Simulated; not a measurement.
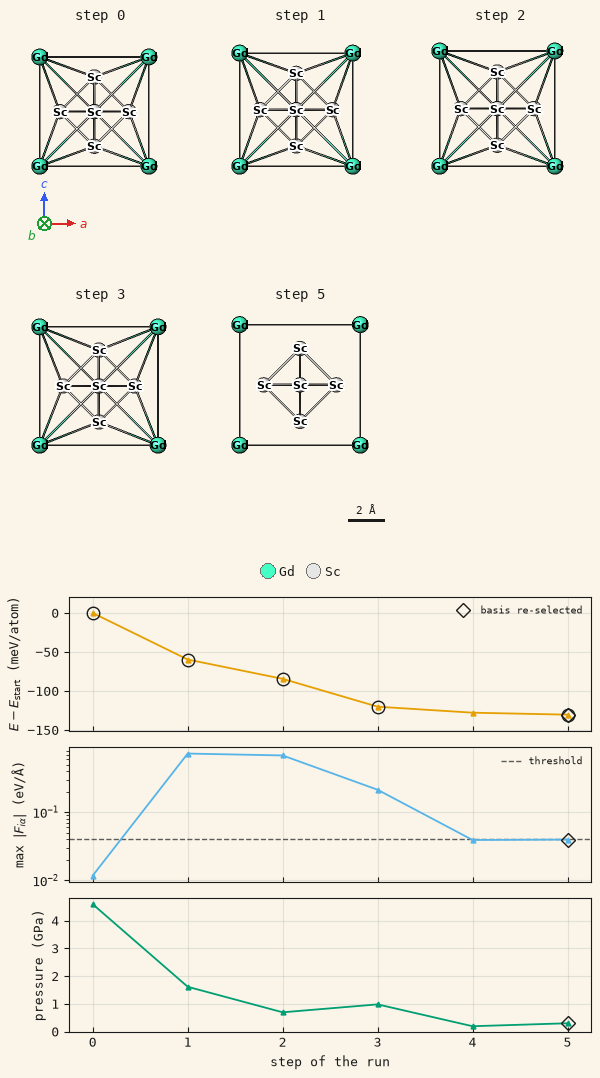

Frames of a relaxation of a crystal of GdSc₆ (a generated structure, set up in Pm-3m) (coarse preliminary run), marked on the history of the run. The picture is a ball-and-stick view of the cell of the calculation, seen along the b axis.

Method: DFT PBE, scalar-relativistic, plane waves, PAW. Settings: plane-wave cutoff 420 eV; k-point mesh 4 × 4 × 4; occupations gaussian; smearing width 0.1 eV; collinear spin; cell and atoms relaxed; force threshold 0.04 eV/Å; at most 70 steps.

What happens along the run?

The largest moves relative to the cell, 0.10 Å, are those of Sc atoms. Gd stays in place. The volume changes by +34.6 %, with a = b = c 6.138 → 6.777 Å (+10.4 %). Some distances before and after: Gd–Sc 4.483 → 4.977 Å, Sc–Sc 2.246 → 2.684 Å, Sc–Sc 2.752 → 2.894 Å. The space group stays Pm-3m (No. 221). After 4 accepted moves (5 points after the start) the energy has fallen by 130 meV per atom. The largest force component goes from 0.012 to 0.04 eV/Å. Pressure: 4.59 GPa at the start and 0.30 GPa at the end. The SCF was repeated once at an unchanged geometry on a basis and grid sized afresh for the cell, which shifted the energy by 2.5 meV per atom at most. The run may lie on a higher electronic state than the lowest, so the end point isn't shown to be the ground-state structure. Energy changes below include the shifts from bases selected anew. From step 0 to 1: Sc atoms move most (0.02 Å), volume +11.0 %, energy −59.6 meV per atom. From step 1 to 2: Sc atoms move most (0.02 Å), volume +5.7 %, energy −24.7 meV per atom. From step 2 to 3: Sc atoms move most (0.10 Å), volume +8.3 %, energy −35.7 meV per atom. From step 3 to 5: volume +5.9 %, energy −10.2 meV per atom.

```json
{"step": "0", "E − E(0), meV/atom": "0.00", "largest force component, eV/Å": "0.0118", "pressure, GPa": "4.59", "volume, Å³/atom": "33.029", "note": ""}
{"step": "1", "E − E(0), meV/atom": "-59.58", "largest force component, eV/Å": "0.7239", "pressure, GPa": "1.62", "volume, Å³/atom": "36.662", "note": ""}
{"step": "2", "E − E(0), meV/atom": "-84.30", "largest force component, eV/Å": "0.6789", "pressure, GPa": "0.70", "volume, Å³/atom": "38.767", "note": ""}
{"step": "3", "E − E(0), meV/atom": "-119.97", "largest force component, eV/Å": "0.2133", "pressure, GPa": "0.98", "volume, Å³/atom": "41.974", "note": ""}
{"step": "4", "E − E(0), meV/atom": "-127.65", "largest force component, eV/Å": "0.0391", "pressure, GPa": "0.20", "volume, Å³/atom": "44.467", "note": ""}
{"step": "5", "E − E(0), meV/atom": "-130.16", "largest force component, eV/Å": "0.0397", "pressure, GPa": "0.30", "volume, Å³/atom": "44.467", "note": "same geometry, new basis"}
```

Timing: the PBE cell relaxation behind this (7 atoms in its input) took 9.8 min of wall time on one thread of Arm Neoverse V1, with a peak memory of 0.99 GiB. The command was `dft run input.yaml --threads 1 --pin off --max-ram 2560MiB --backend cpu --events-out ev --progress --plain --runs-dir out`. The host was shared with other jobs. The program was a development build.
